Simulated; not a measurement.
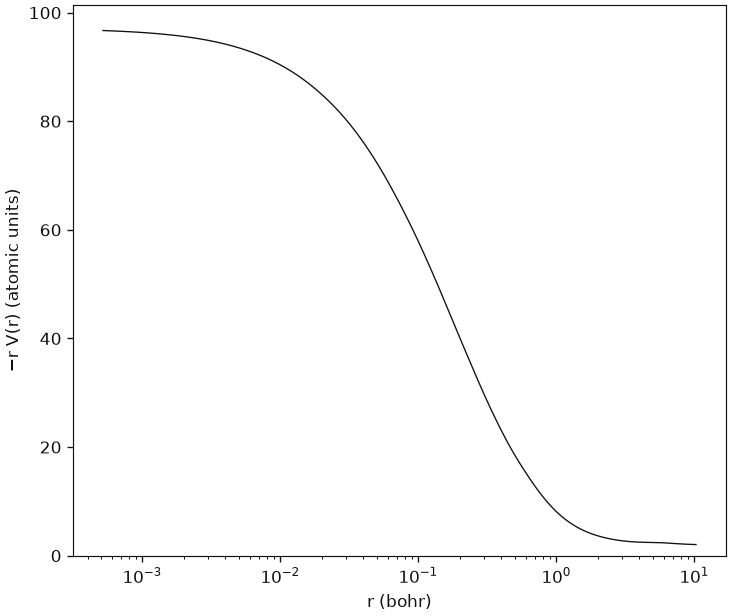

System: the Bk²⁺ ion, configuration [Xe] 4f14 5d10 5f9 6s1 6p6 6d1 (high spin). Method: scalar-relativistic Kohn-Sham, revPBE, spin-polarised, spherical densities, finite nucleus; computed with the in-house radial solver.

The plot shows the screened charge −r V(r) of the Kohn-Sham potential of spin up.

**Read the plot.**

Close to the nucleus it reaches 96.7, near the nuclear charge 97; inside the finite nucleus, left of the plot, it would fall to zero. It falls through 49.5, midway between the nuclear and the ionic charge, at r = 0.14 bohr, and stands at 2.05 at the end of the plot (r = 10 bohr); the net charge is +2. The exact potential would level off one unit above the net charge.

Cost: the run behind this took 0.37 s (wall time) on one thread (processor not recorded).
